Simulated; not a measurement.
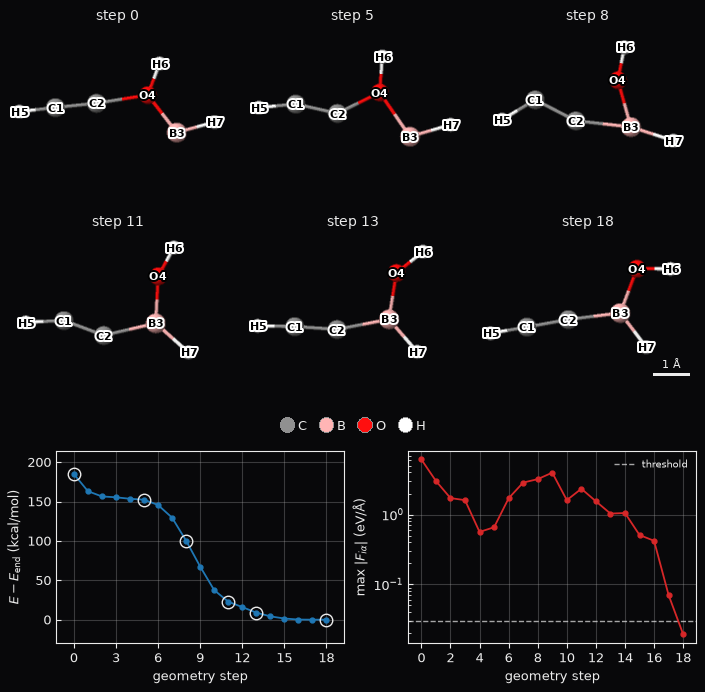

Frames of a relaxation of C$_{2}$H$_{3}$BO, marked on the history of the run. Style: ball-and-stick. Shown at a tilt.



All numbers below come from RKS PBE-D4/def2-SVP. (force threshold 0.03 eV/Å; at most 250 steps)

What happens along the run?

Answer. The largest move after the best rigid fit is that of H7, 1.26 Å. Largest moves by element: H 1.26 Å, O 1.09 Å, B 1.05 Å, C 0.39 Å. Among the contacts that change: C2–O4 1.523 → 2.493 Å, C2–B3 2.477 → 1.531 Å, B3–H7 1.150 → 1.222 Å, C1–C2 1.206 → 1.230 Å. New bonds form: C2–B3 (2.48 → 1.53 Å). Bonds break: C2–O4 (1.52 → 2.49 Å). Among the angles between lasting bonds that change: B3–O4–H6 120.8° → 111.4°, O4–B3–H7 112.7° → 120.9°. Over 18 geometry steps the energy falls by 184.9 kcal/mol. The largest force component goes from 6.1 to 0.019 eV/Å. Cost: 21 s on 2 threads of Arm Neoverse V1, with other jobs on the host. From step 0 to 5: H6 moves most (0.40 Å), energy −32.6 kcal/mol. From step 5 to 8: H7 moves most (0.55 Å), energy −52.1 kcal/mol. From step 8 to 11: H6 moves most (0.55 Å), energy −77.4 kcal/mol. From step 11 to 13: H6 moves most (0.37 Å), energy −13.9 kcal/mol. From step 13 to 18: H6 moves most (0.51 Å), energy −8.96 kcal/mol.

```csv
step,"E − E(0), kcal/mol","largest force component, eV/Å"
0,0.00,6.1409
1,-21.73,3.0269
2,-28.43,1.7210
3,-29.50,1.6080
4,-31.40,0.5642
5,-32.57,0.6585
6,-39.28,1.7115
7,-55.37,2.8708
8,-84.62,3.2125
9,-117.41,3.9820
10,-147.34,1.6066
11,-162.00,2.3424
12,-168.89,1.5483
13,-175.90,1.0329
14,-180.65,1.0516
15,-183.38,0.5094
16,-184.71,0.4214
17,-184.85,0.0703
18,-184.86,0.0194
```
